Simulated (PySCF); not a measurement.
**Atomic calculation for Mo**

Mo, configuration 1s2 2s2 2p6 3s2 3p6 3d10 4s2 4p6 4d5 5p1, multiplicity 7. Computed at this level: unrestricted PBEsol, x2c-TZVPPall plus 1 even-tempered diffuse shell per l, spin-free X2C-1e, Gaussian nucleus (PySCF).

## Results in brief

| quantity | value |
| --- | --- |
| outcome | converged |
| total energy | −4045.6036 hartree |
| ⟨S²⟩ | 12.001 |
| ⟨L²⟩ | 2.08 |
| SCF iterations | 8 |
| hardware | 1 CPU thread, shared host |
| CPU time | 4.7 s (integrals apart) |

## Notes

The driver held the occupations shell by shell, and empty s levels lie below the filled 5p. This is not the ground configuration of the species.

## The input
```python
from pyscf import gto, scf, dft, mp, cc
import basis_set_exchange as bse
mol = gto.M(atom="Mo 0 0 0", charge=0, spin=6, symmetry="D2h",
            basis=gto.basis.parse(bse.get_basis("x2c-TZVPPall", elements=["Mo"], fmt="nwchem", augment_diffuse=1)),
            nucmod="G")
mf = dft.UKS(mol, xc="PBEsol").sfx2c1e()
mf.irrep_nelec = {'Ag': (8, 6), 'B1g': (2, 1), 'B2g': (2, 1), 'B3g': (2, 1), 'B1u': (3, 3), 'B2u': (4, 3), 'B3u': (3, 3)}
mf.kernel()
```

The script is an equivalent of what the driver set up; the driver started from orbitals of its own, so the log can be shorter than this script's would be, and it computed the properties (radii, ⟨L²⟩, response) afterwards. It held the occupations shell by shell, which the script's counts by irreducible representation don't always enforce.

## The program's output (extracts)
```
damping factor = 0
level_shift factor = 0
DIIS = <class 'pyscf.scf.diis.CDIIS'>
diis_start_cycle = 1
diis_space = 10
diis_damp = 0
SCF conv_tol = 1e-09
SCF conv_tol_grad = None
number electrons alpha = 24  beta = 18
XC functionals = PBEsol
    J. P. Perdew, A. Ruzsinszky, G. I. Csonka, O. A. Vydrov, G. E. Scuseria, L. A. Constantin, X. Zhou, and K. Burke.,  Phys. Rev. Lett. 100, 136406 (2008)
    J. P. Perdew, A. Ruzsinszky, G. I. Csonka, O. A. Vydrov, G. E. Scuseria, L. A. Constantin, X. Zhou, and K. Burke.,  Phys. Rev. Lett. 100, 136406 (2008)
cycle= 1 E= -4045.60287817474  delta_E= -0.0174  |g|= 0.0888  |ddm|= 0.301
cycle= 2 E= -4045.60267086926  delta_E= 0.000207  |g|= 0.0701  |ddm|= 0.117
cycle= 3 E= -4045.60345401938  delta_E= -0.000783  |g|= 0.0209  |ddm|= 0.0948
cycle= 4 E= -4045.60361084498  delta_E= -0.000157  |g|= 0.00124  |ddm|= 0.0362
cycle= 5 E= -4045.60361185972  delta_E= -1.01e-06  |g|= 0.000503  |ddm|= 0.0073
cycle= 6 E= -4045.60361200807  delta_E= -1.48e-07  |g|= 0.00012  |ddm|= 0.00192
cycle= 7 E= -4045.60361201526  delta_E= -7.18e-09  |g|= 8.24e-06  |ddm|= 0.000168
cycle= 8 E= -4045.60361201529  delta_E= -3.5e-11  |g|= 7.25e-07  |ddm|= 3.39e-05
converged SCF energy = -4045.60361201529  <S^2> = 12.000615  2S+1 = 7.0001757
```

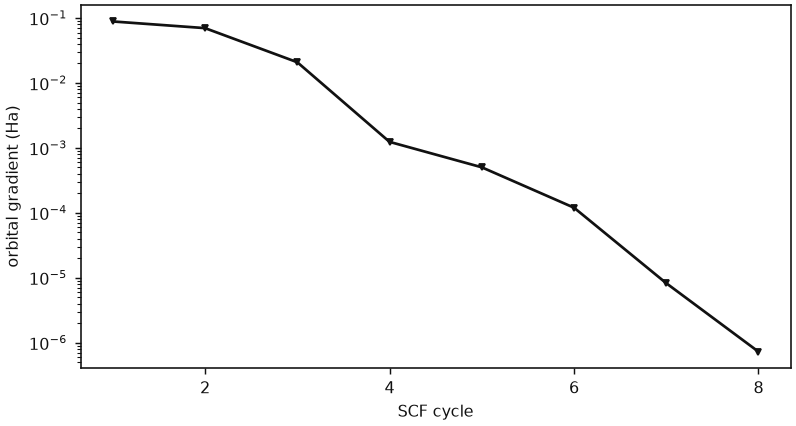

Fig. 1: Convergence: orbital gradient against the SCF cycle. The residual falls at every step. It goes from 0.089 to 7.3×10⁻⁷ in 8 steps.

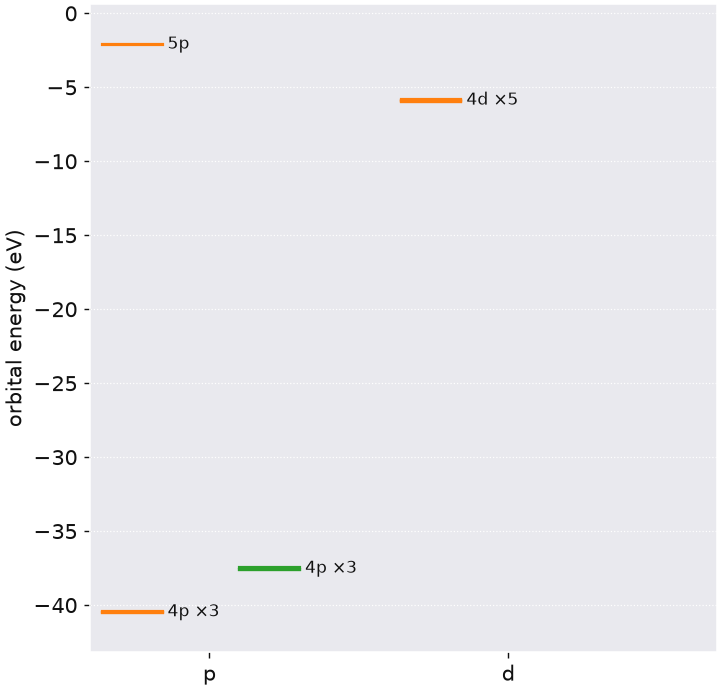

Fig. 2: Orbital energies of the mean field, from the top down to −40.5 eV, by angular momentum, α spin at the left of each column and β at the right; ×n counts the orbitals under one label. Empty levels that the record names by l alone aren't drawn. The highest filled orbital is 5p α at −2.10 eV, the lowest empty one s α at −5.49 eV.
